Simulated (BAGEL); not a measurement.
**HF/3-21G (density fitting with qzvpp-jkfit) run of C2H4ClF (SMILES CC(F)Cl)**

Aim: the vertical ionisation energy of C2H4ClF at HF/3-21G (density fitting with qzvpp-jkfit), from 2 runs. 

Program for the calculation: BAGEL 1.2.2.

## Step 1: The system as given

The species is C2H4ClF (8 atoms), meant as a singlet with charge 0. SMILES: `CC(F)Cl`. The shape is that of a PBE0-D4/def2-TZVP optimisation.

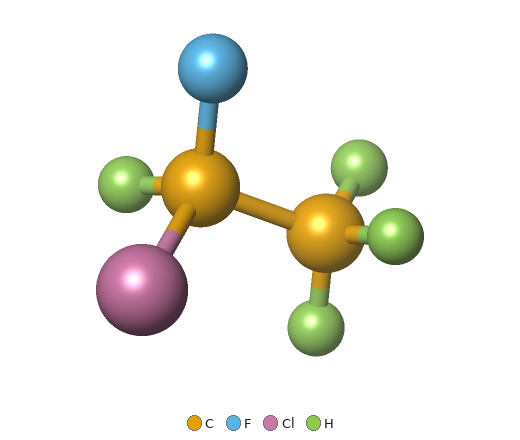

The structure, seen from a chosen angle (carbon amber, fluorine blue, chlorine pink, hydrogen green).

## Step 2: The energy at HF/3-21G (density fitting with qzvpp-jkfit)

Contents of input.json:

```json
{ "bagel": [

{
  "title": "molecule",
  "basis": "3-21g",
  "df_basis": "qzvpp-jkfit",
  "angstrom": true,
  "geometry": [
    { "atom": "C", "xyz": [       0.023800,       0.798000,      -0.063300 ] },
    { "atom": "C", "xyz": [      -0.053500,      -0.682200,       0.160900 ] },
    { "atom": "F", "xyz": [       1.025400,      -1.104300,       0.878600 ] },
    { "atom": "Cl", "xyz": [      -0.081400,      -1.566700,      -1.387100 ] },
    { "atom": "H", "xyz": [      -0.846800,       1.140400,      -0.622400 ] },
    { "atom": "H", "xyz": [       0.049700,       1.305200,       0.903700 ] },
    { "atom": "H", "xyz": [       0.927000,       1.044400,      -0.622300 ] },
    { "atom": "H", "xyz": [      -0.952100,      -0.992000,       0.696200 ] }
  ]
},

{ "title": "hf" },

{ "title": "print", "file": "orbitals.molden", "orbitals": true }

]}
```

Launch:

```sh
BAGEL_NUM_THREADS=1 BAGEL input.json > input.out
```

Standard output:

```text
* using 1 threads per process

  ===============================================================
  ===============================================================

  *** Geometry ***

  { "atom" : "C", "xyz" : [      0.044975,      1.508001,     -0.119620 ] },
  { "atom" : "C", "xyz" : [     -0.101100,     -1.289171,      0.304057 ] },
  { "atom" : "F", "xyz" : [      1.937725,     -2.086825,      1.660313 ] },
  { "atom" : "Cl", "xyz" : [     -0.153824,     -2.960634,     -2.621239 ] },
  { "atom" : "H", "xyz" : [     -1.600220,      2.155044,     -1.176166 ] },
  { "atom" : "H", "xyz" : [      0.093919,      2.466471,      1.707745 ] },
  { "atom" : "H", "xyz" : [      1.751776,      1.973630,     -1.175977 ] },
  { "atom" : "H", "xyz" : [     -1.799208,     -1.874608,      1.315627 ] },

  Number of auxiliary basis functions:      427

  Since a DF basis is specified, we compute 2- and 3-index integrals:
    o Being stored without compression. Storage requirement is 0.008 GB

  Number of basis functions:       48
  Number of electrons      :       42

    * METHOD: MOLECULE                             0.11

  *** RHF ***

  === Nuclear Repulsion ===
   166.6486461740

      * DIIS with orbital gradients will be used.

  === RHF iteration (3-21g) ===
      0       -633.71210192          0.02292497           0.02
      1       -633.79666254          0.01230507           0.02
      2       -633.81988892          0.00163603           0.02
      3       -633.82076591          0.00039980           0.02
      4       -633.82082228          0.00012128           0.02
      5       -633.82082893          0.00002287           0.02
      6       -633.82082919          0.00000760           0.02
      7       -633.82082921          0.00000213           0.02
      8       -633.82082921          0.00000059           0.02
      9       -633.82082921          0.00000021           0.02
     10       -633.82082921          0.00000006           0.02
     11       -633.82082921          0.00000002           0.02
     12       -633.82082921          0.00000000           0.02
    * SCF iteration converged.

    * Permanent dipole moment:
           (    0.608730,    -0.871250,    -0.354103) a.u.

    * METHOD: HF                                   0.38

    * METHOD: PRINT                                0.00

  ===============================================================
```

Wall time 0.66 s (1 thread of Arm Neoverse V2, shared host).

## Step 3: The doublet cation

Contents of job.json:

```json
{ "bagel": [

{
  "title": "molecule",
  "basis": "3-21g",
  "df_basis": "qzvpp-jkfit",
  "angstrom": true,
  "geometry": [
    { "atom": "C", "xyz": [       0.023800,       0.798000,      -0.063300 ] },
    { "atom": "C", "xyz": [      -0.053500,      -0.682200,       0.160900 ] },
    { "atom": "F", "xyz": [       1.025400,      -1.104300,       0.878600 ] },
    { "atom": "Cl", "xyz": [      -0.081400,      -1.566700,      -1.387100 ] },
    { "atom": "H", "xyz": [      -0.846800,       1.140400,      -0.622400 ] },
    { "atom": "H", "xyz": [       0.049700,       1.305200,       0.903700 ] },
    { "atom": "H", "xyz": [       0.927000,       1.044400,      -0.622300 ] },
    { "atom": "H", "xyz": [      -0.952100,      -0.992000,       0.696200 ] }
  ]
},

{ "title": "uhf", "charge": 1, "nopen": 1 },

{ "title": "print", "file": "orbitals.molden", "orbitals": true }

]}
```

Launch:

```sh
BAGEL_NUM_THREADS=1 BAGEL job.json > job.out
```

Standard output:

```text
* using 1 threads per process

  ===============================================================
  ===============================================================

  *** Geometry ***

  { "atom" : "C", "xyz" : [      0.044975,      1.508001,     -0.119620 ] },
  { "atom" : "C", "xyz" : [     -0.101100,     -1.289171,      0.304057 ] },
  { "atom" : "F", "xyz" : [      1.937725,     -2.086825,      1.660313 ] },
  { "atom" : "Cl", "xyz" : [     -0.153824,     -2.960634,     -2.621239 ] },
  { "atom" : "H", "xyz" : [     -1.600220,      2.155044,     -1.176166 ] },
  { "atom" : "H", "xyz" : [      0.093919,      2.466471,      1.707745 ] },
  { "atom" : "H", "xyz" : [      1.751776,      1.973630,     -1.175977 ] },
  { "atom" : "H", "xyz" : [     -1.799208,     -1.874608,      1.315627 ] },

  Number of auxiliary basis functions:      427

  Since a DF basis is specified, we compute 2- and 3-index integrals:
    o Being stored without compression. Storage requirement is 0.008 GB

  Number of basis functions:       48
  Number of electrons      :       42

    * METHOD: MOLECULE                             0.11

  *** Open-shell HF ***

  === Nuclear Repulsion ===
   166.6486461740

      * DIIS with orbital gradients will be used.

  === UHF iteration (3-21g) ===
      0       -633.22866744          0.05142362           0.04
      1       -633.34459265          0.03502975           0.04
      2       -633.38380080          0.02130023           0.04
      3       -633.40707589          0.00418033           0.04
      4       -633.41584292          0.00293144           0.04
      5       -633.42147452          0.00120894           0.04
      6       -633.42201198          0.00076334           0.04
      7       -633.42218762          0.00046506           0.04
      8       -633.42223200          0.00027125           0.04
      9       -633.42228767          0.00016274           0.04
     10       -633.42232223          0.00010465           0.04
     11       -633.42233753          0.00007991           0.04
     12       -633.42234352          0.00007464           0.04
     13       -633.42234969          0.00007198           0.04
     14       -633.42236207          0.00006693           0.04
     15       -633.42239857          0.00005050           0.04
     16       -633.42242258          0.00003441           0.04
     17       -633.42243115          0.00002509           0.04
     18       -633.42243517          0.00001662           0.04
     19       -633.42243617          0.00000822           0.04
     20       -633.42243633          0.00000348           0.04
     21       -633.42243636          0.00000149           0.04
     22       -633.42243637          0.00000091           0.04
     23       -633.42243637          0.00000075           0.04
     24       -633.42243637          0.00000069           0.04
     25       -633.42243637          0.00000061           0.04
     26       -633.42243637          0.00000056           0.04
     27       -633.42243637          0.00000052           0.04
     28       -633.42243638          0.00000041           0.04
     29       -633.42243638          0.00000025           0.04
     30       -633.42243638          0.00000013           0.04
     31       -633.42243638          0.00000006           0.04
     32       -633.42243638          0.00000004           0.04
     33       -633.42243638          0.00000003           0.04
     34       -633.42243638          0.00000002           0.04
     35       -633.42243638          0.00000002           0.04
     36       -633.42243638          0.00000002           0.04
     37       -633.42243638          0.00000002           0.04
     38       -633.42243638          0.00000001           0.04
     39       -633.42243638          0.00000001           0.04
     40       -633.42243638          0.00000001           0.04
    * SCF iteration converged.

    * S^2 (UHF) is 0.7539

    * Permanent dipole moment:
           (    1.037774,    -0.221334,     0.672799) a.u.

    * METHOD: UHF                                  1.75

    * METHOD: PRINT                                0.00

  ===============================================================
```

It took 2 s on 1 thread of Arm Neoverse V2, shared host.

## Step 4: Summary of results

At HF/3-21G (density fitting with qzvpp-jkfit):

```
                                          quantity          value
                     singlet C2H4ClF: total energy  -633.82083 Eh
                    singlet C2H4ClF: dipole moment         2.85 D
                      singlet C2H4ClF: HOMO energy      -12.24 eV
                      singlet C2H4ClF: LUMO energy        5.33 eV
                    singlet C2H4ClF: HOMO–LUMO gap       17.57 eV
                      doublet cation: total energy  -633.42244 Eh
                              doublet cation: ⟨S²⟩          0.754
vertical ionisation energy (to the doublet cation)      10.841 eV
```

In words: Removing an electron at fixed nuclei costs 10.84 eV (250 kcal/mol). The negative HOMO energy of the first species, 12.24 eV, lies 1.40 eV above that difference.
